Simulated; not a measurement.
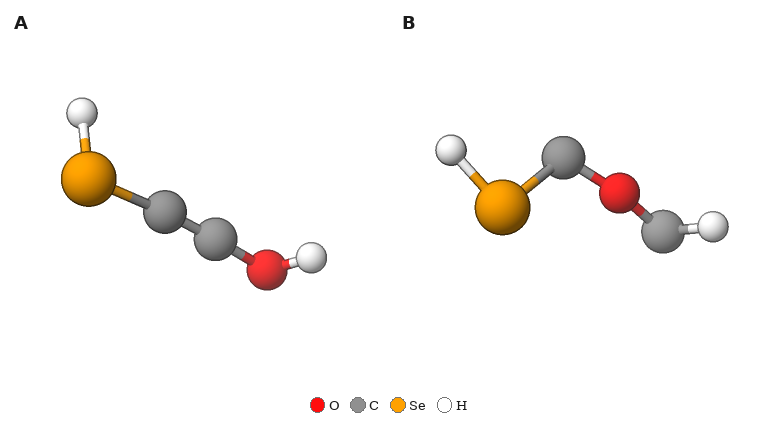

2 stationary structures of one formula. Geometries: PBE0-D4/def2-TZVP. Electronic energies: r2SCAN-D4/def2-TZVPP, without zero-point energy. No frequency run is at hand to confirm each as a minimum.

### Which structure is the most stable?

A is lowest; B lies 78.4 kcal/mol above it (C1).

Give E(B) − E(A) in kcal/mol at these levels too: PBE0-D4/def2-TZVPP; B3LYP-D4/def2-TZVPP; ωB97M-V/def2-TZVPP; RHF-CCSD(T) (frozen core)/def2-TZVPP; r2SCAN-D4/def2-TZVPP; PBE0-D4/def2-TZVP; PBE-D4/def2-TZVPP.

```json
{"level": "PBE0-D4/def2-TZVPP", "E(B) − E(A) (kcal/mol)": "+84.4"}
{"level": "B3LYP-D4/def2-TZVPP", "E(B) − E(A) (kcal/mol)": "+80.0"}
{"level": "ωB97M-V/def2-TZVPP", "E(B) − E(A) (kcal/mol)": "+85.0"}
{"level": "RHF-CCSD(T) (frozen core)/def2-TZVPP", "E(B) − E(A) (kcal/mol)": "+85.3"}
{"level": "r2SCAN-D4/def2-TZVPP", "E(B) − E(A) (kcal/mol)": "+78.4"}
{"level": "PBE0-D4/def2-TZVP", "E(B) − E(A) (kcal/mol)": "+83.6"}
{"level": "PBE-D4/def2-TZVPP", "E(B) − E(A) (kcal/mol)": "+75.4"}
```

Time and hardware: 14 timed runs behind this (inputs of 6 atoms) took 0.65 to 20 s of wall time each (median 1.2 s), on 2 threads of AMD EPYC 9R45. The hosts were shared with other jobs. The program was a development build.
